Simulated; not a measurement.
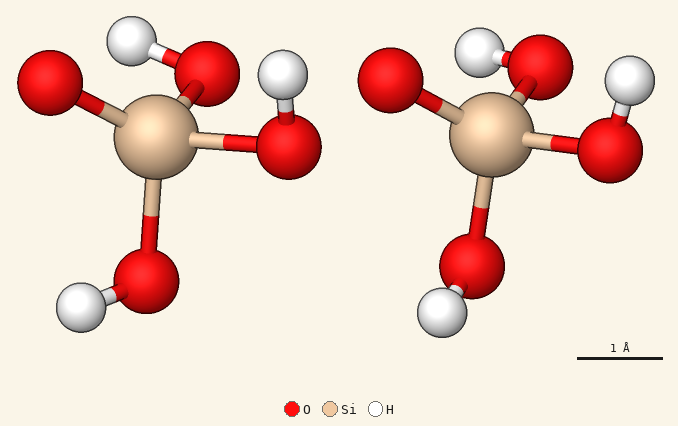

Two geometries of SiH$_{3}$O$_{4}$ (charge −1), drawn at one scale. One is the start of a relaxation, the other its converged end. The picture is a ball-and-stick view, seen from a free direction.

Level of theory: RKS PBE/STO-3G. Settings: no spin polarisation; force threshold 0.02 eV/Å; at most 40 steps.

### Which one is relaxed?

The left one is the relaxed one. The run prepares the start of a later molecular dynamics calculation, from a guessed geometry. Over 7 accepted moves (8 points after the start) the energy falls by 27.8 kcal/mol. The largest force component goes from 4.9 to 0.018 eV/Å. The line search rejected the trial step at point 4 of the run, counted from 0. The largest move after the best rigid fit is that of an H atom, 0.27 Å. By element the largest moves are H 0.27 Å, O 0.24 Å, Si 0.05 Å. Near-neighbour distances that change, for instance: O–Si 1.684 → 1.801 Å, H–O 0.951 → 1.043 Å, O–Si 1.542 → 1.594 Å. Among the angles between lasting bonds that change: Si–O–H 109.6° → 98.7°, Si–O–H 109.5° → 99.2°, O–Si–O 101.8° → 98.1°. Among other motions, groups turn about O–Si by about 30°, O–Si by about 20°. The run took 12 s on 1 thread of Arm Neoverse V1, with other jobs on the host, peak memory 0.095 GiB.

Limits of the set-up: STO-3G is a minimal basis, so the numbers are rough.
